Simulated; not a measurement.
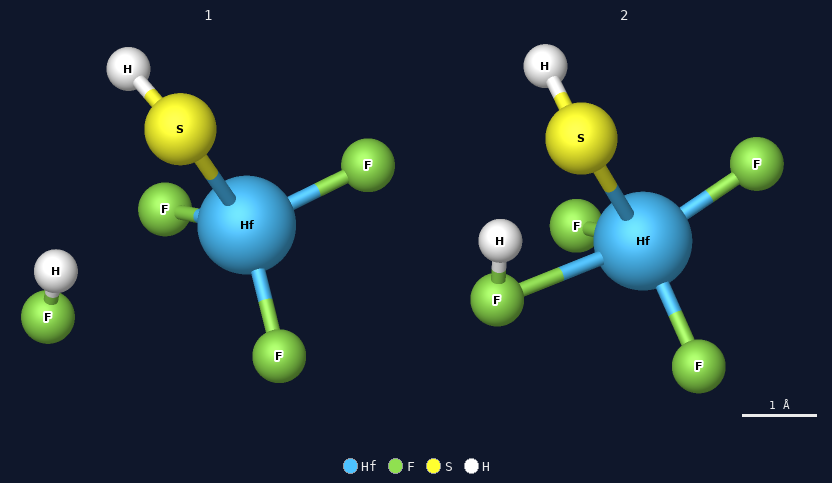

Two geometries of HfH2SF4, drawn at one scale. One is the start of a relaxation, the other its converged end. The picture is a ball-and-stick view, seen at a tilt.

Theory: RKS PBE/def2-SVP. Set-up: no spin polarisation; force threshold 0.03 eV/Å; at most 50 steps.

Question: Which geometry has the lower energy?

Answer: Structure 2 is the relaxed one. The run was meant to prepare an end point of a later path (reaction) calculation, from a guessed geometry; whether the relaxed structure still is that end point isn't judged here. The largest move after the best rigid fit is that of an H atom, 0.61 Å. By element the largest moves are H 0.61 Å, F 0.54 Å, Hf 0.35 Å, S 0.27 Å. Among the contacts that change: F–Hf 3.168 → 2.290 Å, H–Hf 3.194 → 2.438 Å, H–S 2.591 → 1.867 Å, F–H 0.937 → 1.042 Å. New bonds form, among them: F–Hf (3.17 → 2.29 Å). Bond angles that change, for instance: F–Hf–S 106.3° → 96.1°, F–Hf–S 111.1° → 117.9°, F–Hf–S 111.6° → 117.4°. The energy falls by 0.401 eV in 9 accepted moves (10 points after the start). Largest force component: 0.55 eV/Å at the start, 0.022 eV/Å at the end. The line search rejected the trial step at point 5 of the run, counted from 0. The run took 9.1 s on 4 threads of Intel(R) Xeon(R) 6975P-C (Granite Rapids) (shared host), peak memory 0.19 GiB.

Limits of the set-up: the start holds two separate molecules, 2.6 Å apart at their closest, whose relative position is a soft coordinate and is computed without a dispersion correction.
